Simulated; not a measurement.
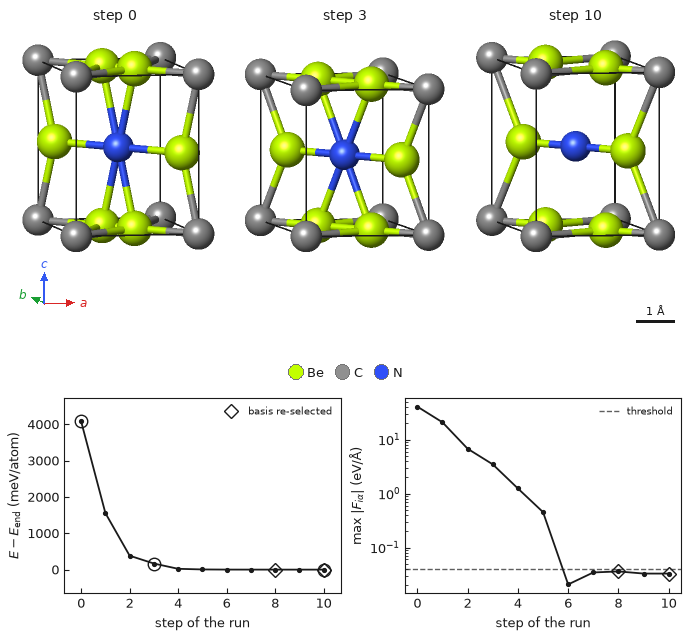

Frames of a relaxation of crystalline Be$_{4}$CN (a generated structure, set up in Cmmm) (coarse preliminary run), marked on the history of the run. A ball-and-stick model of the cell of the calculation, seen slightly off an axis.

Method: DFT PBE, scalar-relativistic, plane waves, PAW.

Input file:
```yaml
crystal:
  lattice:
    - [2.10834104, -2.50038718, 0.0]
    - [2.10834104, 2.50038718, 0.0]
    - [0.0, 0.0, 4.26726644]
  atoms:
    - { symbol: Be, position: [0.601026, 0.398974, 0.0] }
    - { symbol: Be, position: [0.10263001, 0.89736999, 0.5] }
    - { symbol: Be, position: [0.89736999, 0.10263001, 0.5] }
    - { symbol: Be, position: [0.398974, 0.601026, 0.0] }
    - { symbol: C, position: [0.0, 0.0, 0.0] }
    - { symbol: "N", position: [0.5, 0.5, 0.5] }
basis:
  ecutwfc: 420
kpoints:
  mp_grid: { grid: [6, 6, 4] }
hamiltonian:
  xc: pbe
scf:
  occupations: { method: gaussian, width: 0.1 }
  lower_state_search: "off"
output:
  forces: true
  stress: true
  eigenvalues: true
relax:
  adjacent_minimum: "off"
  f_tol: 0.04
  max_steps: 70
  cell: { stress_tol: 0.4 }
```

Command:
```bash
dft run input.yaml --threads 1 --pin off --max-ram 2048MiB --backend cpu --events-out ev --progress --plain --runs-dir out
```

> What happens along the run?

The largest moves relative to the cell, 0.44 Å, are those of Be2 and Be3. Be3 goes along [−1 1 0]. C and N stay in place. The volume changes by −0.6 %, with a = b unchanged at 3.271 Å, c 4.267 → 4.342 Å (+1.8 %), γ 99.7° → 105.8°. Some distances before and after: Be2–Be3 1.026 → 1.958 Å, Be1–Be4 1.010 → 1.882 Å, Be2–N6 1.987 → 1.630 Å, Be1–C5 1.995 → 1.668 Å. Near contacts open: Be1–Be4 (1.01 → 1.88 Å), Be2–Be3 (1.03 → 1.96 Å). The space group stays Cmmm (No. 65). Over 8 accepted moves (10 points after the start) the energy falls by 4080 meV per atom. Largest force component: 41 eV/Å at the start, 0.033 eV/Å at the end. Pressure: 47.16 GPa at the start and −0.11 GPa at the end. At 2 points the geometry stayed and the basis and grid were re-selected for the new cell (energy shift of 0.4 meV per atom at most each time). Cost: 39 s on 1 thread of Arm Neoverse N1, on a shared host, peak memory 0.32 GiB. Energy changes below include the shifts from bases selected anew. From step 0 to 3: Be atoms move most (0.30 Å), volume −12.8 %, energy −3912 meV per atom. From step 3 to 10: Be atoms move most (0.15 Å), volume +13.9 %, energy −168 meV per atom.

| step | E − E(0), meV/atom | largest force component, eV/Å | pressure, GPa | volume, Å³/atom | note |
| --- | --- | --- | --- | --- | --- |
| 0 | 0.00 | 40.6697 | 47.16 | 7.499 |  |
| 1 | -2523.39 | 20.8356 | 36.72 | 6.819 |  |
| 2 | -3696.33 | 6.7558 | 23.83 | 6.386 |  |
| 3 | -3911.94 | 3.4692 | 13.97 | 6.541 |  |
| 4 | -4057.13 | 1.2416 | 7.23 | 6.991 |  |
| 5 | -4074.64 | 0.4529 | 2.93 | 7.245 |  |
| 6 | -4078.48 | 0.0207 | -1.05 | 7.526 |  |
| 7 | -4079.01 | 0.0345 | -0.17 | 7.461 |  |
| 8 | -4079.41 | 0.0361 | -0.10 | 7.461 | same geometry, new basis |
| 9 | -4079.52 | 0.0329 | -0.11 | 7.452 |  |
| 10 | -4079.51 | 0.0329 | -0.11 | 7.452 | same geometry, new basis |
